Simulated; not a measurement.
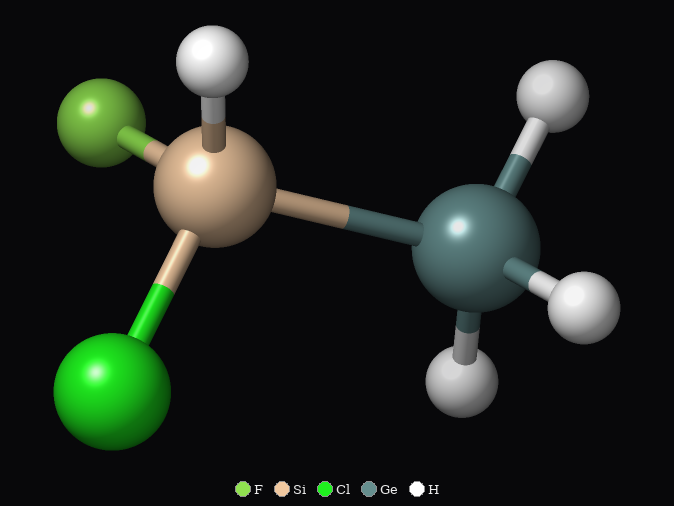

The structure as it stands in the input.

Input file:

```yaml
crystal:
  periodic: [false, false, false]
  atoms:
    - {symbol: F, position_ang: [1.700789, -1.264156, 0.840769]}
    - {symbol: Si, position_ang: [1.135876, 0.096053, 0.225353]}
    - {symbol: Cl, position_ang: [2.061199, 0.403649, -1.574614]}
    - {symbol: Ge, position_ang: [-1.208672, -0.095690, -0.111703]}
    - {symbol: H, position_ang: [1.551528, 1.193182, 1.128771]}
    - {symbol: H, position_ang: [-1.915628, -0.372457, 1.223805]}
    - {symbol: H, position_ang: [-1.496448, -1.240315, -1.091947]}
    - {symbol: H, position_ang: [-1.736344, 1.222635, -0.696133]}
basis:
  gaussian: {orbitals: def2-SVP}
hamiltonian: {xc: {name: r2SCAN}}
md: {timestep: 1 fs, n_steps: 20, ensemble: nve, temperature: 300, initial_velocities: maxwell_boltzmann, seed: 66}
```

Command:

```sh
dft run in.yaml --threads 4 --pin off --events-out ev --progress --plain --max-ram 10444MiB
```

Output (its end):

```
mean field -79684.75713562 eV, -2928.3608124657 hartree, gradient 8.3e-6 eV, S^2 0.000000; 1 other end points of the search recorded, 0 dependent functions left out
the calculation of the forces begins
reference -79684.75714507 eV, -2928.3608128130 hartree; 38, 38 occupied and 64, 64 virtual orbitals, 1122 factors
md step    20: t =    20.00 fs  T =    88.8 K  F+E_penalty+E_count = -79684.75713562 eV  E_kin = 0.068856 eV  conserved = -79684.68827999 eV  (28 SCF iters)
Total energy: -79684.75714507 eV, -2928.3608128130 hartree
Atom 0 at     1.693156    -1.310081     0.843464 Å, force    -0.405179     1.088346    -0.264114 eV/Å
Atom 1 at     1.129640     0.142072     0.255978 Å, force     0.401103    -1.161285    -0.181022 eV/Å
Atom 2 at     2.051072     0.397323    -1.588805 Å, force     0.024775     0.123148     0.229012 eV/Å
Atom 3 at    -1.197608    -0.098292    -0.119598 Å, force    -0.639840     0.303581    -1.150118 eV/Å
Atom 4 at     1.524361     1.223666     1.206621 Å, force     0.007375    -0.111523    -0.114133 eV/Å
Atom 5 at    -1.754822    -0.388832     1.247514 Å, force    -0.395463    -0.097049     0.552558 eV/Å
Atom 6 at    -1.628399    -1.320445    -1.074815 Å, force     0.465473     0.912558     0.583481 eV/Å
Atom 7 at    -1.861476     1.282007    -0.650917 Å, force     0.541757    -1.057774     0.344337 eV/Å
Dipole moment:    -0.243285     0.223686     0.119530 e Å
```

The run converged.

Time and hardware: the calculation behind this (8 atoms in its input) needed 35 s of wall time on 4 threads of Arm Neoverse V2. The host was shared, and the program was a development build.
